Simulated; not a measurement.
# Single-point calculation of Si$_{3}$N$_{4}$

Si$_{3}$N$_{4}$ (7 atoms in the cell), computed with DFT, PBE, plane waves, norm-conserving potentials, no spin polarisation.

The structure was made by a generator, so it may or may not be a known phase. Figures and captions count atoms from 1; the log counts them from 0 in places.

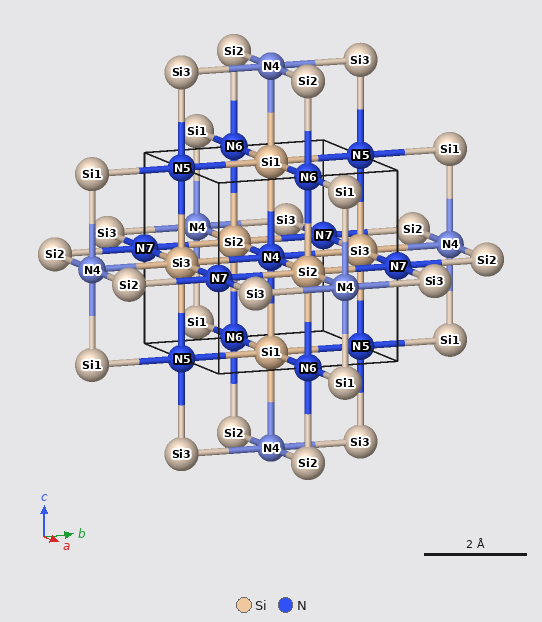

Fig. 1: The input geometry (ball-and-stick view of the cell of the calculation, seen slightly off an axis; neighbours outside the cell are drawn fainter; atoms are numbered from 1 in the order of the input). An atom can appear more than once, as a periodic image. Near neighbours in the periodic cell (some may lie outside the picture): Si has 6 N at 1.91 Å; N has 6 Si at 1.91 Å; N has 4 Si at 1.91 Å.

**Input file**
```yaml
crystal:
  lattice:
    - [3.8296997658, 0.0, 0.0]
    - [0.0, 3.8296997658, 0.0]
    - [0.0, 0.0, 3.8296997658]
  atoms:
    - { symbol: Si, position: [0.5, 0.5, 0.0] }
    - { symbol: Si, position: [0.0, 0.5, 0.5] }
    - { symbol: Si, position: [0.5, 0.0, 0.5] }
    - { symbol: "N", position: [0.5, 0.5, 0.5] }
    - { symbol: "N", position: [0.5, 0.0, 0.0] }
    - { symbol: "N", position: [0.0, 0.5, 0.0] }
    - { symbol: "N", position: [0.0, 0.0, 0.5] }
basis:
  precision: f64
kpoints:
  mp_grid: { grid: [10, 10, 10] }
hamiltonian:
  xc: pbe
  pseudopotentials: { kind: nc, accuracy: standard }
scf:
  occupations: { method: gaussian, width: 0.1 }
  eigensolver: { kind: davidson }
output:
  forces: true
  eigenvalues: true
  stress: true
```

Launched with:
```bash
dft run input.yaml --threads 1 --pin off --max-ram 2560MiB --backend cpu --events-out ev --progress --plain --runs-dir out
```

**Output**
```
Engine: dft, x86_64-unknown-linux-gnu
Pseudopotentials: kind: nc
Pseudopotential: Si, nc, valence charge 4, recommended cutoff 489.804952 eV (normal), Si.nc.paw (PseudoDojo's, or run here from an input of PseudoDojo's; its table is named by hamiltonian.pseudopotentials.accuracy)
Pseudopotential: N, nc, valence charge 5, recommended cutoff 1142.878222 eV (normal), N.nc.paw (PseudoDojo's, or run here from an input of PseudoDojo's; its table is named by hamiltonian.pseudopotentials.accuracy)
Functional definition: PBE
  parameter kappa = 0.804
  parameter beta = 0.06672455060314922
  exchange = pbe_x(kappa = kappa, mu = beta*pi^2/3)
  correlation = pbe_c(beta = beta)
Crystal: 7 atoms, lattice volume = 56.169 Å³
Basis set: ecut = 1142.878222 eV, 4945 PW (Γ), exchange–correlation on 90×90×90 points (8 copies of the dense FFT grid, shifted against one another)
Bands: 23, of which v1, the nominal top of the filled ones, is band 16 counted from 1 (15 counted from 0)
Symmetry: 48 space group operations
Space group: Pm-3m (ITA 221), of the structure as read, at distance tolerance 3.8e-5 Å
k-points: 56 of 1000
Non-local potential: Si, projectors of the file, l = 0: 2, l = 1: 2, l = 2: 2
Non-local potential: N, projectors of the file, l = 0: 2, l = 1: 2
Initial density: superposition of atomic densities (chi_scale 0.1, normalization cell, long waves kept (reshape's long-wave potential 0.01 eV rms))
Initial wavefunctions: pseudopotential atomic-orbital guess
Functional: x = pbe(κ = 0.804, μ = 0.2195149727645171), c = pbe(β = 0.06672455060314922)
iter 1 solved again at ethr=4.36e-2 eV; its pass at ethr=1.00e-1 eV (dr2=1.40e1 eV) is discarded
SCF iter   1: F=—  HF=-1478.720339 eV  |F-HF|=—  |Δ(HF+E_count)|=         —  Δρ=1.56e-1  dr2=1.40e1  ethr=4.36e-2  ⟨swp⟩=2.3  Hψ=7267  notcnv=0
preconditioner: auto → Resta (q_TF=auto, 2.484 Å⁻¹)  ε∞=4.4  [insulator: Δε(μ)=0.865 eV  Ē_g=15.253 eV  σ=0.100 eV  W_gap=1.00  n_scr=18 (ndim 8)  ℏωp=28.0 eV  f_vac=0.000  D(μ)=0.00/eV (n_scr^D=0)  ε∞_Penn≈4.4]
iter 2 solved again at ethr=2.09e-3 eV; its pass at ethr=4.36e-2 eV (dr2=6.69e-1 eV) is discarded
SCF iter   2: F=—  HF=-1474.768457 eV  |F-HF|=—  |Δ(HF+E_count)|=    3.95e0  Δρ=4.40e-2  dr2=6.57e-1  ethr=2.09e-3  ⟨swp⟩=4.6  Hψ=6306  notcnv=0  defer=22
preconditioner: auto → Kerker (q_TF=auto, 2.484 Å⁻¹)  [metal: Δε(μ)=0.060 eV  Ē_g=14.422 eV  σ=0.100 eV  W_gap=0.33  n_scr=18 (ndim 8)  ℏωp=28.0 eV  f_vac=0.000  D(μ)=1.07/eV (n_scr^D=6)]
SCF iter   3: F=—  HF=-1474.683078 eV  |F-HF|=—  |Δ(HF+E_count)|=   8.54e-2  Δρ=2.21e-2  dr2=1.25e-1  ethr=2.05e-3  ⟨swp⟩=2.8  Hψ=2641  notcnv=0  defer=22
SCF iter   4: F=—  HF=-1474.682415 eV  |F-HF|=—  |Δ(HF+E_count)|=   6.63e-4  Δρ=3.59e-3  dr2=3.85e-3  ethr=3.90e-4  ⟨swp⟩=4.1  Hψ=2882  notcnv=0  defer=29
SCF iter   5: F=—  HF=-1474.683402 eV  |F-HF|=—  |Δ(HF+E_count)|=   9.87e-4  Δρ=8.95e-4  dr2=3.72e-4  ethr=1.20e-5  ⟨swp⟩=4.1  Hψ=3238  notcnv=0  defer=13
SCF iter   6: F=—  HF=-1474.683395 eV  |F-HF|=—  |Δ(HF+E_count)|=   6.79e-6  Δρ=3.71e-4  dr2=4.51e-5  ethr=1.16e-6  ⟨swp⟩=3.2  Hψ=2851  notcnv=0  defer=7
SCF iter   7: F=—  HF=-1474.683381 eV  |F-HF|=—  |Δ(HF+E_count)|=   1.39e-5  Δρ=1.35e-4  dr2=6.80e-6  ethr=1.41e-7  ⟨swp⟩=3.1  Hψ=2387  notcnv=0  defer=5
SCF iter   8: F=—  HF=-1474.683379 eV  |F-HF|=—  |Δ(HF+E_count)|=   1.66e-6  Δρ=1.55e-5  dr2=1.06e-7  ethr=2.13e-8  ⟨swp⟩=3.2  Hψ=2798  notcnv=0  defer=4
SCF iter   9: F=-1474.683379 eV  HF=-1474.683379 eV  |F-HF|=8.67e-10  |Δ(HF+E_count)|=   1.56e-8  Δρ=3.33e-6  dr2=6.54e-9  ethr=3.32e-10  ⟨swp⟩=4.0  Hψ=3209  notcnv=1  defer=4
the search or the solves at the SCF's close seem to have found levels that the self-consistency loop had missed (the run counts 4). By its estimate they hold under 1e-12 electrons; where the run keeps them, the occupations were computed again with them
SCF 1 converged in 9 iterations: F = -1474.683379 eV  dr2 = 6.54e-9
  Residual-converged pass: ⟨swp⟩=3.9  Hψ=3068  notcnv=0  max |occ|·‖R‖ = 6.6e-6 eV (tolerance 6.7e-6 eV)  dr2=7.42e-9  max |Δocc| = 3.2e-10
```

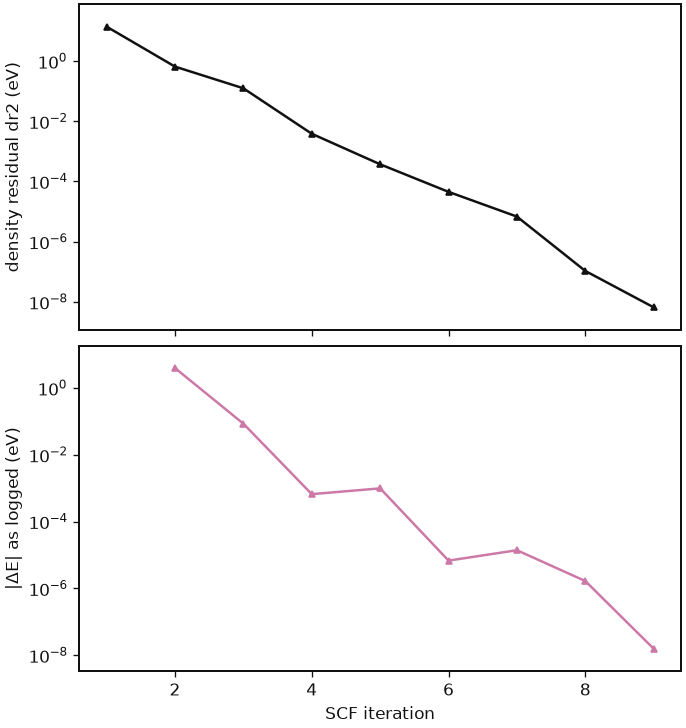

Fig. 2: Convergence of the self-consistent field: density residual dr2 and size of the energy change against the SCF iteration. The residual falls at every step.

```
SCF converged after 9 iterations
Free energy (F): -1474.683379 eV
Harris-Foulkes:  -1474.683379 eV  (|F-HF|=8.67e-10)
Internal energy: -1474.677536 eV  (E = F + TS)
E sigma→0 (E₀):  -1474.680458 eV
Entropy (-TS):   -0.005843 eV (-0.835 meV/atom)
Fermi energy:    13.953403 eV
--- Per-component energies (eV) ---
  E_band       = 158.018056
  E_kinetic    = 938.693880
  E_local      = -605.732139  (includes V_loc(G=0)·N_el)
  E_nonlocal   = -77.151689
  E_hartree    = 211.350872
  E_xc         = -472.872056
  E_vxc        = -520.494650  (∫ρ·V_xc dr)
  E_ewald      = -1468.966404
  E_smearing   = -0.005843  (= −TS)
  E_closure    = -0.000000  (closes the sum)
  Σ components = -1474.683379   (vs F -1474.683379, Δ=0.00e0)
--- Forces (eV/Å), atoms counted from 1 ---
  atom   1  Si     0.00000000    -0.00000000     0.00000000
  atom   2  Si    -0.00000000     0.00000000    -0.00000000
  atom   3  Si    -0.00000000    -0.00000000    -0.00000000
  atom   4  N      0.00000000    -0.00000000     0.00000000
  atom   5  N      0.00000000    -0.00000000     0.00000000
  atom   6  N      0.00000000     0.00000000    -0.00000000
  atom   7  N      0.00000000    -0.00000000     0.00000000
  max |Σ_I F_I| component: 9.87e-29 eV/Å
--- Stress (GPa, compression-positive) ---
        0.085968       0.000000       0.000000
        0.000000       0.085968       0.000000
        0.000000       0.000000       0.085968
  P = ⅓ Tr σ = 0.0860 GPa (0.860 kbar)
--- Band table (eV; the first three rows and the last of 56) ---
  k-point 0: bands = ["-8.2009", "-2.3530", "-1.1101", "-1.1101", "2.3357", "2.3357", "2.3357", "8.0836", "8.0836", "8.0836", "8.7654", "8.7654", "8.7654", "12.6836", "12.6836", "13.6111", "13.6111", "13.6111", "16.4055", "17.1809", "17.1809", "17.1809", "24.5840"]
  k-point 1: bands = ["-8.1354", "-2.4783", "-1.3287", "-1.0754", "2.3971", "2.3971", "2.7185", "7.7620", "7.9678", "7.9678", "8.6157", "8.6810", "8.6810", "12.7491", "13.1563", "13.5099", "13.5099", "13.5656", "16.6965", "17.2482", "17.5843", "17.5843", "24.7713"]
  k-point 2: bands = ["-7.9469", "-2.9515", "-1.5888", "-0.9810", "2.5727", "2.5727", "3.5498", "7.0822", "7.5227", "7.5227", "8.2658", "8.6404", "8.6404", "12.5237", "13.2558", "13.2558", "13.9347", "14.2861", "17.4057", "17.4390", "18.6514", "18.6514", "24.1479"]
  k-point 55: bands = ["-6.0108", "-2.1968", "-2.1968", "-2.1968", "0.2681", "0.2681", "0.2681", "7.2737", "9.3302", "9.3302", "9.3302", "10.6404", "10.6404", "10.6404", "14.1982", "14.1982", "17.0084", "18.4436", "18.4436", "18.4436", "19.1794", "19.1794", "20.7166"]
```

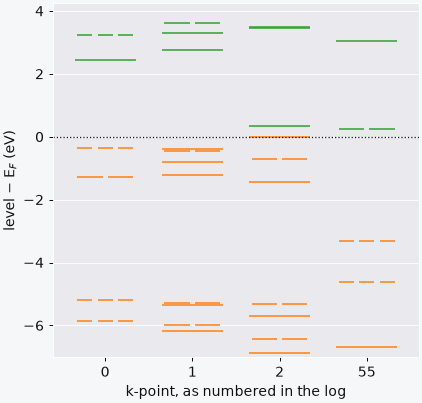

Fig. 3: Kohn–Sham levels near the Fermi level (dotted) at the few k-points that the log prints; levels within 0.02 eV of each other stand side by side. The system is metallic on the full mesh.

**Key numbers**

| quantity | value |
| --- | --- |
| outcome | converged |
| space group (tolerance 0.01 Å) | Pm-3m (221) |
| electrons treated | 32 |
| free energy | −1474.6834 eV |
| Fermi energy | 13.953 eV |
| gap on the k-point mesh | none (metallic) |
| pressure | 0.09 GPa |
| largest force (length of the vector) | under 0.001 eV/Å |
| hardware | 1 thread of Intel Xeon (Granite Rapids), 16 GiB of memory available, shared host |
| wall time | 12 s |
| peak memory | 0.52 GiB |

**Notes**

Settings chosen away from the usual ones: scf.eigensolver.kind set to davidson; basis.precision set to f64; hamiltonian.pseudopotentials set to {"kind": "nc", "accuracy": "standard"}; basis.ecutwfc removed.
